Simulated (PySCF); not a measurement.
## Single-point calculation, with input and output: ZnH₃ClO

ZnH₃ClO, computed with RKS B3LYP-D4/6-31G, density fitting (PySCF 2.14.0).

The geometry is the product side of a reaction. The reaction was set up to form Zn1–H5 and O2–H4 and to break Zn1–O2 and H4–H5 (atoms counted from 1 in the order of the input); sticks are drawn by distance alone. The run did not end well. The geometry comes from this level: PBE0-D4/def2-TZVP.

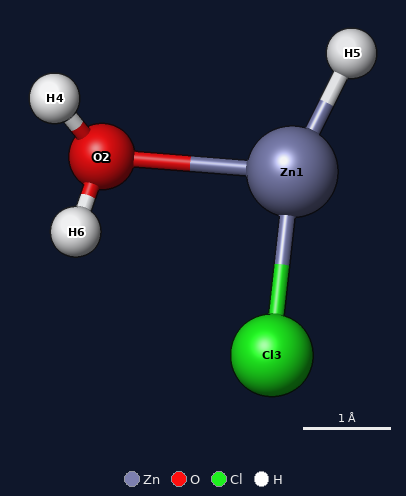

Figure 1. The structure (ball-and-stick view, seen on its broad side; atoms are numbered from 1 in the order of the input). Sticks mark near contacts.

**The input**
```python
import json, numpy as np
from pyscf import gto, scf, dft, mp, cc
EV, BOHR = 27.211386245988, 0.529177210903
mol = gto.M(atom="""
Zn -0.416680 0.700462 -0.851804
O 0.378351 -0.270497 0.965612
Cl -1.630004 -1.049989 -1.212258
H 1.303632 -0.312987 1.222009
H 0.219853 2.080758 -1.069966
H 0.044695 -1.172767 0.881407
""", basis="6-31g", charge=0, spin=0, max_memory=8670, verbose=0)
def mean_field(mol, dm=None):
    mf = dft.RKS(mol, xc="b3lypg").density_fit()
    mf.conv_tol = 1e-9; mf.grids.level = 4
    mf.kernel(dm0=dm)
    if not mf.converged: mf = mf.newton().run(mf.mo_coeff, mf.mo_occ)
    assert mf.converged
    return mf
def d4(mol):
    from pyscf.dispersion.dftd4 import DFTD4Dispersion
    real = gto.M(atom=[(mol.atom_pure_symbol(i), mol.atom_coord(i)) for i in range(6)], unit='B', charge=mol.charge, spin=None, basis='def2-svp', verbose=0)
    r = DFTD4Dispersion(real, xc="b3lyp", atm=True).get_dispersion(grad=True); return r["energy"], r["gradient"]
def energy_and_gradient(mol, dm=None):
    mf = mean_field(mol, dm); e, g = d4(mol)
    return mf, (mf.e_tot + e) * EV, (mf.nuc_grad_method().kernel()[:6] + g) * EV / BOHR
out = {}
mf = mean_field(mol); e = d4(mol)[0]
out.update(energy=(mf.e_tot + e) * EV, converged=True, dispersion=e * EV)
out['s2'] = mf.spin_square()[0]; out['nelec'] = mol.nelec
print(f"Total energy {out['energy']:.6f} eV, <S^2> {out['s2']:.4f}")
json.dump(out, open("out.json", "w"), default=float)
```

Machine: 4 threads of Arm Neoverse V1, 23 GiB of memory available, shared host.

Launched with:
```bash
OMP_NUM_THREADS=4 python run.py
```

**The program's output**
```
Some elements are not found in the specified auxiliary basis set cc-pvdz-jkfit.
To proceed, you can generate even-tempered Gaussian (ETB) functions for the missing elements.
Three routines are available for this system:
1. PySCF's built-in basis generation function
    mf.with_df.auxbasis = pyscf.df.make_auxbasis(mol)
2. ORCA recommended AutoAux ETB
    mf.with_df.auxbasis = pyscf.df.autoaux(mol)
3. Gaussian package recommended ETB
    mf.with_df.auxbasis = pyscf.df.autoabs(mol)

pyscf.lib.exceptions.BasisNotFoundError: Basis set not found for Zn

During handling of the above exception, another exception occurred:

KeyError: 'Basis set cc-pvdz-jkfit does not exist'

During handling of the above exception, another exception occurred:

pyscf.lib.exceptions.BasisNotFoundError: Basis set not found for Zn in cc-pvdz-jkfit
```

**Outcome**

| quantity | value |
| --- | --- |
| outcome | ended with an error |
| wall time | 1.2 s (CPU time 1.6 s) |
| peak memory | 0.31 GiB |

The run ended with an error.
